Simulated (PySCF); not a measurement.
## NMR shielding calculation, with input and output: C4H5O3S (charge −1)

System: C4H5O3S, charge −1.
Method: GIAO HSE06/pcSseg-1 NMR shielding, non-relativistic, gas phase (PySCF 2.14.0).

Some settings of this run were made unusual or wrong on purpose. The geometry comes from this level: GFN2-xTB.

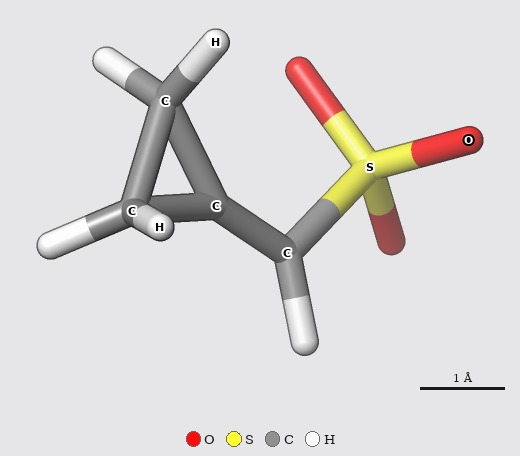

The structure as given in the input (stick view, seen at a tilt). Bond lengths as drawn: C–C 1.30 to 1.52 Å, C–H 1.08 Å, C–S 1.83 Å and O–S 1.46 Å.

### The input
```
{"job": {"kind": "nmr", "xc": "HSE06", "basis": "pcSseg-1", "pop": false, "scf": {"level_shift": 0.9, "aux": "cc-pvdz-ri", "max_cycle": 91}}, "charge": -1, "multiplicity": 1}
O      2.310031    -0.933566     1.367318
S      2.170462    -0.138107     0.146637
O      3.175604    -0.437064    -0.873220
O      1.963728     1.287959     0.380152
C      0.610831    -0.756234    -0.574645
C     -0.514737    -0.202400    -0.240086
C     -1.986340    -0.105965    -0.309691
C     -1.166148     0.853807     0.532889
H      0.706315    -1.605662    -1.230704
H     -2.442405     0.265294    -1.219076
H     -2.581993    -0.856332     0.195224
H     -1.052352     1.874618     0.199241
H     -1.197383     0.754138     1.608235
```

The first line tells a small driver script what to run in PySCF; the rest is the geometry in Å.

Run as:
```bash
OMP_NUM_THREADS=1 python <driver script> task.json out
```

### Output
```
final grid: 117064 points
cycle   1  E = -778.1891211321  dE =  2.275e+00  |g| = 1.567e+00  |ddm| = 3.610e+00
cycle   2  E = -778.6498548677  dE = -4.607e-01  |g| = 6.873e-01  |ddm| = 1.428e+00
cycle   3  E = -778.7100954340  dE = -6.024e-02  |g| = 2.914e-01  |ddm| = 5.142e-01
cycle   4  E = -778.7260580668  dE = -1.596e-02  |g| = 1.112e-01  |ddm| = 2.510e-01
cycle   5  E = -778.7293281250  dE = -3.270e-03  |g| = 4.712e-02  |ddm| = 1.208e-01
cycle   6  E = -778.7302630128  dE = -9.349e-04  |g| = 2.697e-02  |ddm| = 7.267e-02
cycle   7  E = -778.7306509270  dE = -3.879e-04  |g| = 1.725e-02  |ddm| = 4.695e-02
cycle   8  E = -778.7308271156  dE = -1.762e-04  |g| = 1.192e-02  |ddm| = 3.309e-02
cycle   9  E = -778.7309172846  dE = -9.017e-05  |g| = 8.706e-03  |ddm| = 2.317e-02
cycle  10  E = -778.7309657717  dE = -4.849e-05  |g| = 6.689e-03  |ddm| = 1.664e-02
cycle  11  E = -778.7309930003  dE = -2.723e-05  |g| = 5.315e-03  |ddm| = 1.181e-02
cycle  12  E = -778.7310091195  dE = -1.612e-05  |g| = 4.207e-03  |ddm| = 8.502e-03
cycle  13  E = -778.7310184122  dE = -9.293e-06  |g| = 3.536e-03  |ddm| = 6.271e-03
cycle  14  E = -778.7310243991  dE = -5.987e-06  |g| = 2.955e-03  |ddm| = 4.547e-03
cycle  15  E = -778.7310281739  dE = -3.775e-06  |g| = 2.379e-03  |ddm| = 3.395e-03
cycle  16  E = -778.7310305309  dE = -2.357e-06  |g| = 1.926e-03  |ddm| = 2.546e-03
cycle  17  E = -778.7310319870  dE = -1.456e-06  |g| = 1.622e-03  |ddm| = 1.937e-03
cycle  18  E = -778.7310329507  dE = -9.637e-07  |g| = 1.347e-03  |ddm| = 1.497e-03
cycle  19  E = -778.7310335717  dE = -6.210e-07  |g| = 1.102e-03  |ddm| = 1.179e-03
cycle  20  E = -778.7310339743  dE = -4.026e-07  |g| = 8.993e-04  |ddm| = 9.195e-04
cycle  21  E = -778.7310342361  dE = -2.618e-07  |g| = 7.315e-04  |ddm| = 7.310e-04
cycle  22  E = -778.7310344191  dE = -1.830e-07  |g| = 5.887e-04  |ddm| = 5.911e-04
cycle  23  E = -778.7310345293  dE = -1.102e-07  |g| = 4.819e-04  |ddm| = 4.694e-04
cycle  24  E = -778.7310346022  dE = -7.291e-08  |g| = 3.931e-04  |ddm| = 3.743e-04
cycle  25  E = -778.7310346489  dE = -4.667e-08  |g| = 3.215e-04  |ddm| = 3.004e-04
cycle  26  E = -778.7310347020  dE = -5.317e-08  |g| = 2.594e-04  |ddm| = 2.424e-04
cycle  27  E = -778.7310347223  dE = -2.024e-08  |g| = 2.114e-04  |ddm| = 1.950e-04
cycle  28  E = -778.7310347355  dE = -1.322e-08  |g| = 1.726e-04  |ddm| = 1.576e-04
cycle  29  E = -778.7310347442  dE = -8.699e-09  |g| = 1.406e-04  |ddm| = 1.269e-04
cycle  30  E = -778.7310347499  dE = -5.695e-09  |g| = 1.142e-04  |ddm| = 1.023e-04
cycle  31  E = -778.7310347536  dE = -3.735e-09  |g| = 9.272e-05  |ddm| = 8.267e-05
cycle  32  E = -778.7310347561  dE = -2.455e-09  |g| = 7.509e-05  |ddm| = 6.681e-05
cycle  33  E = -778.7310347577  dE = -1.611e-09  |g| = 6.085e-05  |ddm| = 5.408e-05
cycle  34  E = -778.7310347389  dE =  1.878e-08  |g| = 4.929e-05  |ddm| = 4.366e-05
cycle  35  E = -778.7310347396  dE = -6.885e-10  |g| = 3.991e-05  |ddm| = 3.536e-05
cycle  36  E = -778.7310347401  dE = -4.479e-10  |g| = 3.233e-05  |ddm| = 2.854e-05
cycle  37  E = -778.7310347403  dE = -2.992e-10  |g| = 2.627e-05  |ddm| = 2.311e-05
level shift removed, Fock matrix diagonalised once more
converged SCF energy = -778.7310347403

GIAO shielding tensors (ppm)
atom      isotropic    diamagn.    paramagn.     s11        s22        s33       span
  0 O       82.589     402.859    -320.270     46.364     84.886    116.515     70.151
  1 S      183.823    1049.725    -865.902     41.218    252.708    257.544    216.326
  2 O      103.347     400.820    -297.473     56.034     85.259    168.749    112.715
  3 O      107.594     407.168    -299.574     67.985     93.708    161.091     93.106
  4 C       40.963     261.561    -220.598    -52.151     56.823    118.217    170.369
  5 C       68.993     261.362    -192.369    -15.437     24.038    198.379    213.815
  6 C      183.410     256.948     -73.539    159.443    169.442    221.343     61.900
  7 C      180.049     250.320     -70.270    151.427    170.694    218.027     66.599
  8 H       24.887      34.014      -9.128     22.984     23.853     27.823      4.839
  9 H       31.171      31.921      -0.749     25.852     27.733     39.929     14.077
 10 H       31.170      31.958      -0.788     25.849     27.715     39.945     14.096
 11 H       30.497      31.429      -0.932     25.862     27.157     38.474     12.612
 12 H       30.688      31.561      -0.873     26.310     27.067     38.686     12.376
```

### Outcome

```tsv
quantity	value
outcome	converged
total energy	−778.731035 hartree
HOMO	−1.56 eV
LUMO	3.36 eV
isotropic shielding, O	82.6 to 107.6 ppm
isotropic shielding, S	183.8 ppm
isotropic shielding, C	41.0 to 183.4 ppm
isotropic shielding, H	24.9 to 31.2 ppm
hardware	1 CPU thread, shared host
wall time	68 s
peak memory	0.84 GiB
```

### What went wrong

Some settings of this run were drawn to be unusual or wrong. It converged; results that depend on the unusual settings are not reference values.

Hardware: one thread of Intel Xeon at 2.6 GHz. The machine was shared with other jobs.
